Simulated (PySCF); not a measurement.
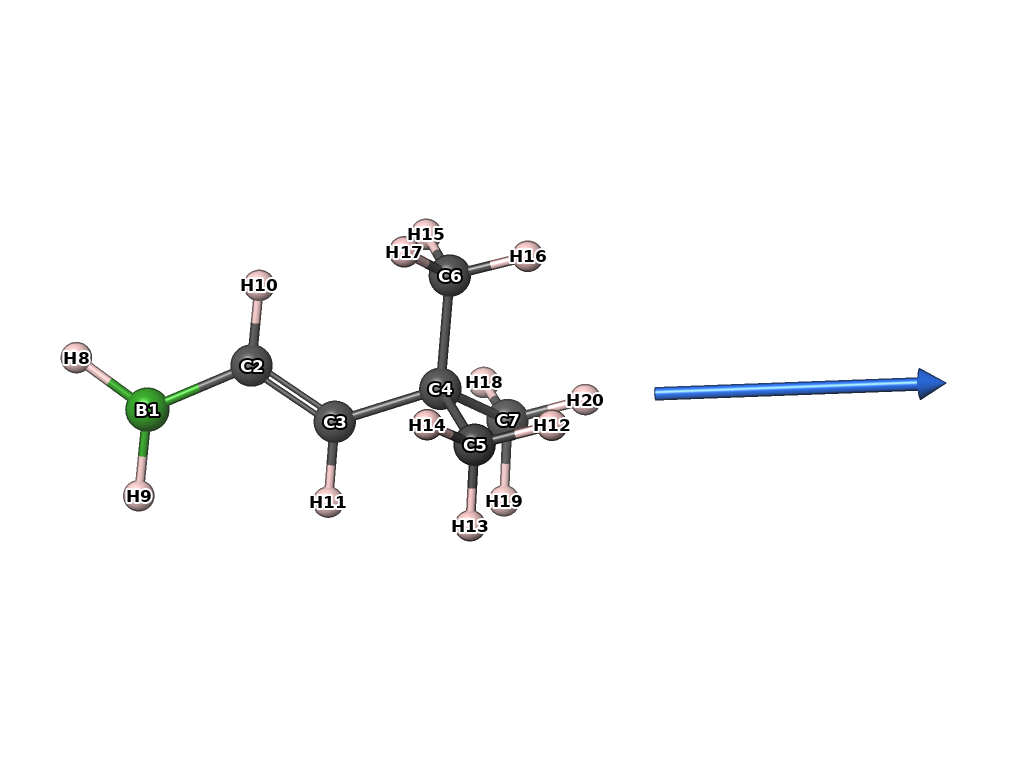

The arrow beside the molecule shows the direction of the dipole moment, from the negative to the positive end (its length means nothing). The geometry was computed by an optimisation with GFN2-xTB. No frequency run is at hand to confirm it as a minimum. Properties computed with PBE0/def2-SVPD, gas phase (PySCF 2.14.0).

Question: Estimate the dipole moment.

Answer: 2.16 D; it points from the side of H8 to the side of H12, H20 (the outermost atoms at the two ends).

The geometry is semi-empirical. Around B such bond lengths and angles can be off by a tenth of an ångström or more and by several degrees, and values that hang on the shape move with them.

Run time: the TDDFT PBE0/def2-SVPD run behind this (20 atoms in its input) took 89 s on one thread (processor not recorded).
